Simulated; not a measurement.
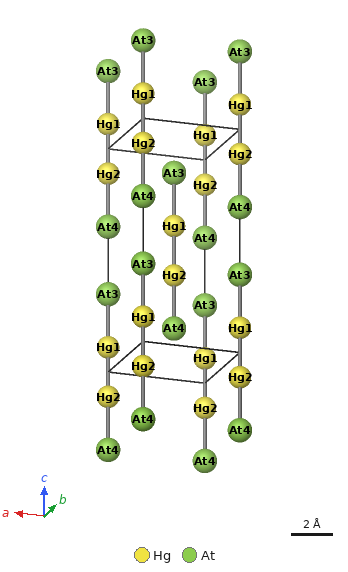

Starting structure of a crystal of HgAt (built on the HgI-type type) (coarse preliminary run). A ball-and-stick model of the conventional cell (2 times the calculation's cell), seen from a free direction. Lengths and directions refer to the drawn axes.

Case: volume 38.459 Å^3/atom.

Level of theory: DFT PBEsol, scalar-relativistic, plane waves, PAW.

Input
```yaml
crystal:
  lattice:
    - [-2.5621105288, 2.5621105288, 5.858671318]
    - [2.5621105288, -2.5621105288, 5.858671318]
    - [2.5621105288, 2.5621105288, -5.858671318]
  atoms:
    - { symbol: Hg, position: [0.1108802285, 0.1108802285, 0.0] }
    - { symbol: Hg, position: [0.8891197715, 0.8891197715, 0.0] }
    - { symbol: At, position: [0.3484880729, 0.3484880729, 0.0] }
    - { symbol: At, position: [0.6515119271, 0.6515119271, 0.0] }
basis:
  ecutwfc: 600
  ecutrho_ratio: 5
kpoints:
  mp_grid: { grid: [6, 6, 6] }
hamiltonian:
  xc: pbesol
scf:
  occupations: { method: gaussian, width: 0.05 }
output:
  forces: true
  stress: true
  eigenvalues: true
relax:
  f_tol: 0.04
  max_steps: 40
  cell: { stress_tol: 0.4, fix: [volume] }
```

What does the optimiser find from here?

Answer. The largest moves relative to the cell, 0.013 Å, are those of At3 and At4. At4 goes along −c. By element the largest moves are At 0.013 Å, Hg 0.001 Å. The drawn cell changes at constant volume: a = b 5.124 → 5.078 Å (−0.9 %), c 11.717 → 11.931 Å (+1.8 %). Among the contacts that change: Hg1–At3 2.784 → 2.848 Å, Hg1–Hg2 2.598 → 2.645 Å. The space group stays I4/mmm (No. 139). After 3 accepted moves (4 points after the start) the energy has fallen by 25.7 meV per cell of the calculation. The largest force component goes from 0.23 to 0.0035 eV/Å. The pressure goes from 0.11 to −0.93 GPa. At 1 point the geometry stayed and the basis and grid were re-selected for the new cell (energy shift of 0.2 meV per cell of the calculation at most each time). The run took of the order of 2.4 core-minutes on a shared host.

History of the run:

```
step  E − E(0), meV/atom  largest force component, eV/Å  pressure, GPa                      note
   0                0.00                         0.2305           0.11                          
   1               -5.42                         0.2108          -0.70                          
   2               -6.34                         0.0527          -0.93                          
   3               -6.38                         0.0035          -0.93                          
   4               -6.42                         0.0035          -0.93  same geometry, new basis
```

Final geometry:

```xyz
4
Lattice="-2.5390 2.5390 5.9657 2.5390 -2.5390 5.9657 2.5390 2.5390 -5.9657" Properties=species:S:1:pos:R:3 pbc="T T T"
Hg    0.0000    0.0000    1.3224
Hg    0.0000    0.0000   10.6089
At    2.5390    2.5390   -1.7948
At    0.0000    0.0000    7.7605
```

After the run, drawn alike:

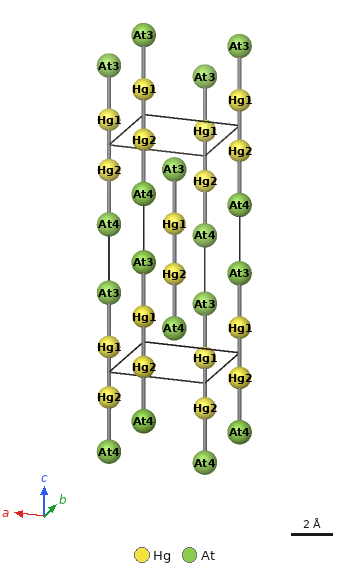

Limits of the set-up: the cutoff lies below the recommended one.
